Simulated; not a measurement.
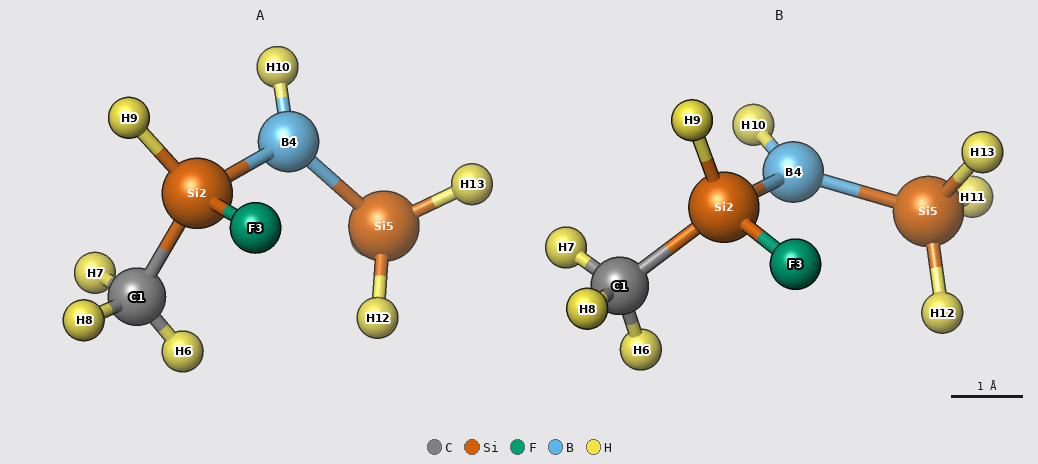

Two geometries of CH8BFSi2, drawn at one scale. One is the start of a relaxation, the other its converged end. A ball-and-stick model, seen at a tilt.

These are results of RKS PBE-D4/def2-SVP, not measurements. Settings: no spin polarisation; force threshold 0.02 eV/Å; at most 50 steps.

Question: Which of the two is the end point?

Answer: Structure B is the relaxed one. The run was meant to prepare an end point of a later path (hydrogen shift) calculation, from a guessed geometry; whether the relaxed structure still is that end point isn't judged here. The energy falls by 13.2 kcal/mol in 17 accepted moves (19 points after the start). The largest force component goes from 2.6 to 0.009 eV/Å. The line search rejected the trial steps at points 10, 18 of the run, counted from 0. The atom that moves furthest after the best rigid fit is H10 (1.40 Å). By element the largest moves are H 1.40 Å, F 0.75 Å, B 0.68 Å, C 0.58 Å, Si 0.42 Å. Some distances before and after: Si5–H13 1.414 → 1.514 Å, B4–H10 1.135 → 1.219 Å, Si5–H11 1.438 → 1.507 Å, B4–Si5 1.950 → 2.012 Å. Among the angles between lasting bonds that change: B4–Si5–H11 109.7° → 116.5°, H6–C1–H8 112.3° → 108.2°, H7–C1–H8 105.5° → 108.4°. Among other motions, groups turn about Si2–B4 by about 60°, B4–Si5 by about 50°. Cost: 54 s on 2 threads of Arm Neoverse V1, on a shared host, peak memory 0.16 GiB.
